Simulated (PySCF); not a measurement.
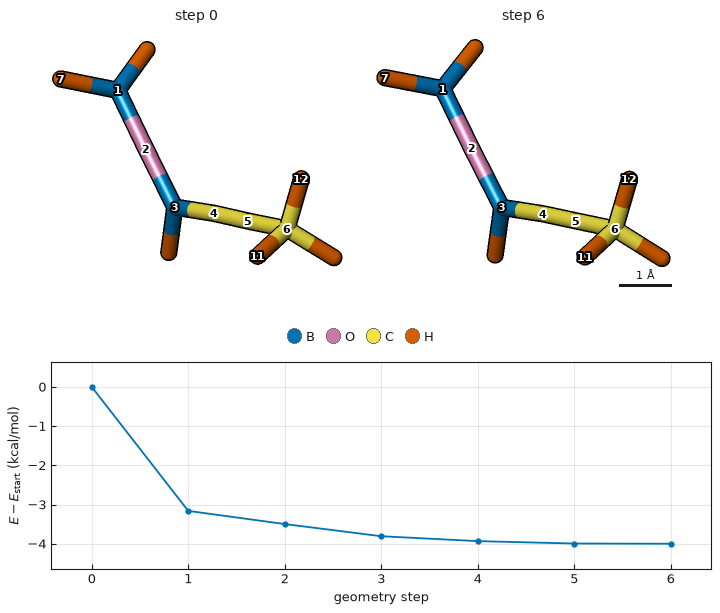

First and last geometry of a relaxation of C₃H₆B₂O, with the history of the run. The picture is a stick view, seen from a free direction.

The start comes from GFN2-xTB. Its atoms were then displaced at random by about 0.01 Å.

All numbers below come from PBE0-D3(BJ)/def2-SVP geometry optimisation, gas phase in PySCF. 

What do the curves and the structures tell?

Answer. It converged. The largest move after the best rigid fit is that of an H atom, 0.065 Å. Largest moves by element: H 0.065 Å, B 0.051 Å, C 0.036 Å, O 0.033 Å. Some distances before and after: B–H 1.157 → 1.211 Å, B–C 1.475 → 1.523 Å, B–O 1.307 → 1.331 Å, B–O 1.319 → 1.342 Å. Among the angles between lasting bonds that change: O–B–H 121.5° → 118.6°, H–B–H 120.3° → 122.6°. The energy falls by 4.00 kcal/mol in 6 geometry steps.

| step | E − E(0), kcal/mol |
| --- | --- |
| 0 | 0.00 |
| 1 | -3.16 |
| 2 | -3.50 |
| 3 | -3.81 |
| 4 | -3.93 |
| 5 | -4.00 |
| 6 | -4.00 |

Time and hardware: the PBE0-D3(BJ)/def2-SVP geometry optimisation behind this (12 atoms in its input) needed 22 s on one thread of Arm Neoverse V2, with a peak memory of 0.46 GiB. The host was shared with other jobs.
